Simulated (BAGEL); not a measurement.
# [S5]2− ([S5]2-) at HF/3-21G (density fitting with qzvpp-jkfit)

Aim: the energy change on altering one bond length of [S5]2− ([S5]2-) at HF/3-21G (density fitting with qzvpp-jkfit), from 2 runs. 

The results are computed with BAGEL 1.2.2.

### Step 1. The structure to begin with

The species is [S5]2− (5 atoms), typed as a singlet with charge -2. The shape is that of a GFN2-xTB optimisation.

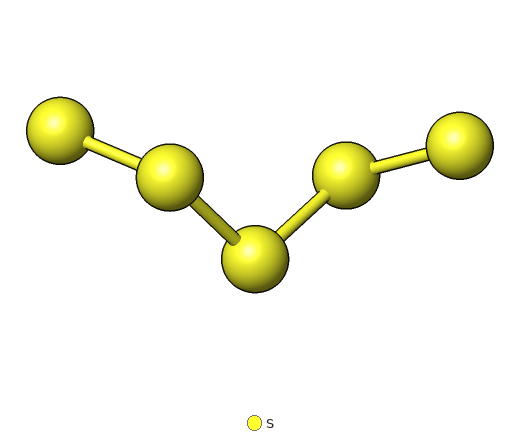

The structure, seen from a chosen angle (sulfur yellow).

### Step 2. The energy at HF/3-21G (density fitting with qzvpp-jkfit)

calc.json

```json
{ "bagel" : [

{
  "title" : "molecule",
  "basis" : "3-21g",
  "df_basis" : "qzvpp-jkfit",
  "angstrom" : true,
  "geometry" : [
    { "atom" : "S", "xyz" : [    1.144150,   -1.724750,    2.091660 ] },
    { "atom" : "S", "xyz" : [    0.528790,   -1.612230,    0.213310 ] },
    { "atom" : "S", "xyz" : [   -1.121990,   -0.347810,    0.010040 ] },
    { "atom" : "S", "xyz" : [   -0.497730,    1.633310,   -0.215110 ] },
    { "atom" : "S", "xyz" : [   -0.053220,    2.051480,   -2.099900 ] }
  ]
},
{
  "title" : "hf",
  "charge" : -2
},
{
  "title" : "print",
  "file" : "orbitals.molden",
  "orbitals" : true
}

]}
```

Command:

```console
BAGEL_NUM_THREADS=1 BAGEL calc.json > calc.out
```

Standard output:

```text
* using 1 threads per process

  ===============================================================
  ===============================================================

  *** Geometry ***

  { "atom" : "S", "xyz" : [      2.162130,     -3.259305,      3.952665 ] },
  { "atom" : "S", "xyz" : [      0.999268,     -3.046673,      0.403097 ] },
  { "atom" : "S", "xyz" : [     -2.120254,     -0.657266,      0.018973 ] },
  { "atom" : "S", "xyz" : [     -0.940573,      3.086509,     -0.406499 ] },
  { "atom" : "S", "xyz" : [     -0.100571,      3.876735,     -3.968236 ] },

  Number of auxiliary basis functions:      640

  Since a DF basis is specified, we compute 2- and 3-index integrals:
    o Being stored without compression. Storage requirement is 0.022 GB

  Number of basis functions:       65
  Number of electrons      :       80

    * METHOD: MOLECULE                             0.32

  *** RHF ***

  === Nuclear Repulsion ===
   471.6830514543

      * DIIS with orbital gradients will be used.

  === RHF iteration (3-21g) ===
      0      -1977.64829644          0.00739757           0.12
      1      -1977.70584690          0.00336368           0.12
      2      -1977.71999882          0.00085093           0.12
      3      -1977.72141508          0.00026687           0.13
      4      -1977.72160198          0.00011329           0.11
      5      -1977.72162987          0.00002703           0.12
      6      -1977.72163139          0.00000879           0.11
      7      -1977.72163156          0.00000244           0.13
      8      -1977.72163157          0.00000117           0.11
      9      -1977.72163158          0.00000053           0.11
     10      -1977.72163158          0.00000019           0.10
     11      -1977.72163158          0.00000006           0.10
     12      -1977.72163158          0.00000003           0.09
     13      -1977.72163158          0.00000001           0.12
     14      -1977.72163158          0.00000000           0.11
    * SCF iteration converged.

    * Permanent dipole moment:
           (    0.932546,     0.280462,    -0.006585) a.u.

    * METHOD: HF                                   1.88

    * METHOD: PRINT                                0.01

  ===============================================================
```

Wall time 2.6 s (1 thread of Intel Xeon 6975P-C (Granite Rapids), shared host); peak memory 0.14 GiB.

### Step 3. The distorted shape, same level

input.json

```json
{ "bagel": [

{
  "title": "molecule",
  "basis": "3-21g",
  "df_basis": "qzvpp-jkfit",
  "angstrom": "true",
  "geometry": [
    { "atom": "S", "xyz": [       0.788551,      -2.059278,       3.599454 ] },
    { "atom": "S", "xyz": [       0.173191,      -1.946758,       1.721104 ] },
    { "atom": "S", "xyz": [      -1.477589,      -0.682338,       1.517834 ] },
    { "atom": "S", "xyz": [      -0.853329,       1.298782,       1.292684 ] },
    { "atom": "S", "xyz": [      -0.053220,       2.051480,      -2.099900 ] }
  ]
},

{
  "title": "hf",
  "charge": -2
},

{
  "title": "print",
  "file": "orbitals.molden",
  "orbitals": "true"
}

]}
```

Command:

```console
BAGEL_NUM_THREADS=1 BAGEL input.json > input.out
```

Standard output:

```text
* using 1 threads per process

  ===============================================================
  ===============================================================

  *** Geometry ***

  { "atom" : "S", "xyz" : [      1.490145,     -3.891471,      6.801982 ] },
  { "atom" : "S", "xyz" : [      0.327284,     -3.678839,      3.252415 ] },
  { "atom" : "S", "xyz" : [     -2.792239,     -1.289432,      2.868291 ] },
  { "atom" : "S", "xyz" : [     -1.612558,      2.454342,      2.442819 ] },
  { "atom" : "S", "xyz" : [     -0.100571,      3.876735,     -3.968236 ] },

  Number of auxiliary basis functions:      640

  Since a DF basis is specified, we compute 2- and 3-index integrals:
    o Being stored without compression. Storage requirement is 0.022 GB

  Number of basis functions:       65
  Number of electrons      :       80

    * METHOD: MOLECULE                             0.37

  *** RHF ***

  === Nuclear Repulsion ===
   418.7246965517

      * DIIS with orbital gradients will be used.

  === RHF iteration (3-21g) ===
      0      -1977.10682215          0.01560218           0.13
      1      -1971.64136136          0.03012524           0.12
      2      -1977.08454481          0.01325022           0.11
      3      -1977.19340697          0.01131006           0.08
      4      -1977.29436018          0.00954438           0.09
      5      -1977.45306393          0.00839880           0.09
      6      -1977.32483881          0.01325752           0.08
      7      -1977.48872030          0.00983973           0.08
      8      -1977.52576566          0.00864243           0.08
      9      -1977.56046959          0.00736858           0.08
     10      -1977.66465641          0.00188833           0.08
     11      -1977.67446777          0.00103619           0.08
     12      -1977.67754996          0.00039707           0.08
     13      -1977.67807918          0.00017439           0.08
     14      -1977.67817545          0.00006912           0.10
     15      -1977.67819378          0.00004541           0.09
[... 12 lines of this table left out ...]
     28      -1977.67822565          0.00000022           0.12
     29      -1977.67822566          0.00000014           0.11
     30      -1977.67822566          0.00000007           0.12
     31      -1977.67822566          0.00000004           0.12
     32      -1977.67822566          0.00000002           0.11
     33      -1977.67822566          0.00000001           0.11
     34      -1977.67822566          0.00000001           0.11
     35      -1977.67822566          0.00000001           0.10
    * SCF iteration converged.

    * Permanent dipole moment:
           (    0.707873,    -0.006318,     0.936963) a.u.

    * METHOD: HF                                   3.84

    * METHOD: PRINT                                0.01

  ===============================================================
```

Wall time 4.8 s (1 thread of Intel Xeon 6975P-C (Granite Rapids), shared host); peak memory 0.14 GiB.

### Step 4. Summary of results

At HF/3-21G (density fitting with qzvpp-jkfit):

| quantity | value |
| --- | --- |
| first shape: total energy | -1977.72163 Eh |
| first shape: HOMO energy | 0.72 eV |
| first shape: LUMO energy | 10.26 eV |
| first shape: HOMO–LUMO gap | 9.53 eV |
| distorted shape: total energy | -1977.67823 Eh |
| distorted shape: HOMO energy | 0.62 eV |
| distorted shape: LUMO energy | 5.93 eV |
| distorted shape: HOMO–LUMO gap | 5.30 eV |
| energy change with the S4–S5 bond stretched from 1.981 to 3.566 Å | 1.181 eV |

One bond (distorted shape) is far stretched, which a spin-restricted single reference describes badly; a broken-symmetry solution may lie lower. With the S4–S5 bond stretched from 1.981 to 3.566 Å the energy rises by 1.18 eV (27 kcal/mol). The first shape isn't relaxed at this level, so the change isn't measured from a minimum. A restricted reference can't describe the breaking bond well at this length. The HOMO of this anion lies above zero, so its frontier levels hang on the basis. The HOMO (first shape) lies at positive energy, 0.72 eV: the electron is unbound at this level or held by a compact basis; values depend on the basis. The HOMO (distorted shape) lies at positive energy, 0.62 eV: the electron is unbound at this level or held by a compact basis; values depend on the basis.
